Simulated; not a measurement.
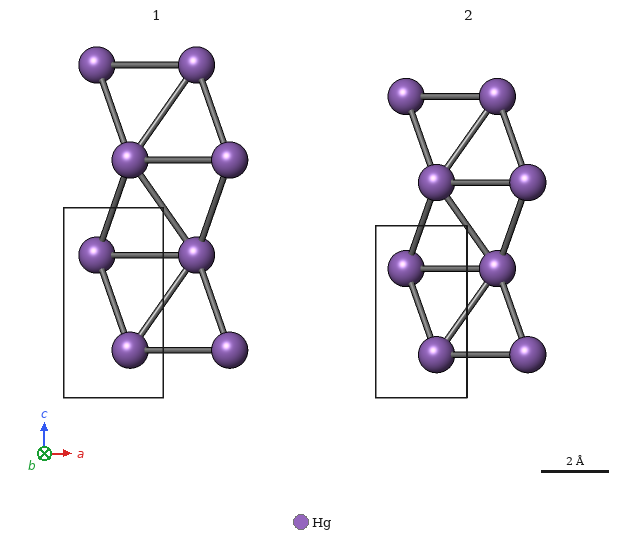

Two geometries of a crystal of Hg (built on the hcp type) (coarse preliminary run), drawn at one scale. One is the start of a relaxation, the other its converged end. The picture is a ball-and-stick view of the cell of the calculation, repeated 2 × 1 × 2 with one cell outlined, seen along the b axis.

Level of theory: DFT PBE, scalar-relativistic, plane waves, PAW. Set-up: plane-wave cutoff 420 eV; k-point mesh 8 × 8 × 4; occupations gaussian; smearing width 0.05 eV; no spin polarisation; cell and atoms relaxed; force threshold 0.03 eV/Å; at most 60 steps.

Q: Which one is relaxed?

A: Structure 1 is the relaxed one. No atom moves by more than 0.005 Å relative to the cell. Cell: a = b 3.192 → 3.483 Å (+9.1 %), c 5.213 → 5.759 Å (+10.5 %). Volume +31.5 %. Among the contacts that change: Hg–Hg 3.192 → 3.512 Å, Hg–Hg 3.192 → 3.483 Å. The space group stays P6_3/mmc (No. 194). After 4 accepted moves (6 points after the start) the energy has fallen by 0.218 eV per cell of the calculation. All forces vanish by symmetry, so only the cell relaxes. The pressure goes from 7.05 to 0.32 GPa. The line search rejected the trial step at point 4 of the run. At 1 point the geometry stayed and the basis and grid were re-selected for the new cell (energy shift of 8.0 meV per cell of the calculation at most each time). The run took of the order of 8 core-seconds on a shared host.
